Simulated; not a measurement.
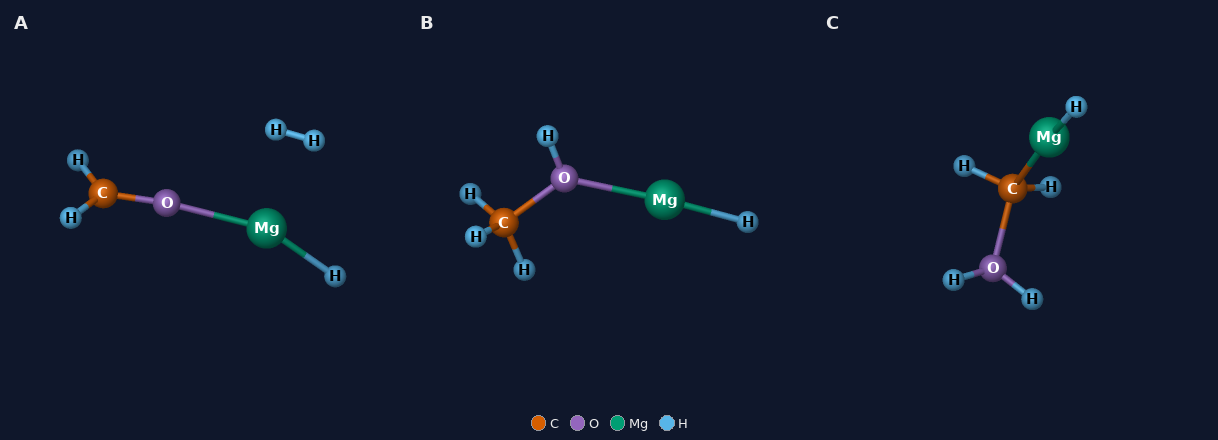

3 stationary structures of one formula. Charge +1, singlet. Geometries: PBE0-D4/def2-TZVP. Electronic energies: RHF-CCSD(T) (frozen core)/def2-TZVPP, without zero-point energy. No frequency run is at hand to confirm each as a minimum. Each is one conformer, not always the lowest.

Which structure is the most stable?

Answer. B is lowest (Cs); A lies 118.2 kJ/mol above it, C lies 228.8 kJ/mol above it (Cs).

Cost: 3 timed runs behind this (CCSD(T)/def2-TZVPP; inputs of 8 atoms) took 20 s of wall time each, on 2 threads of Intel Xeon Platinum 8488C. The hosts were shared with other jobs. The program was a development build.
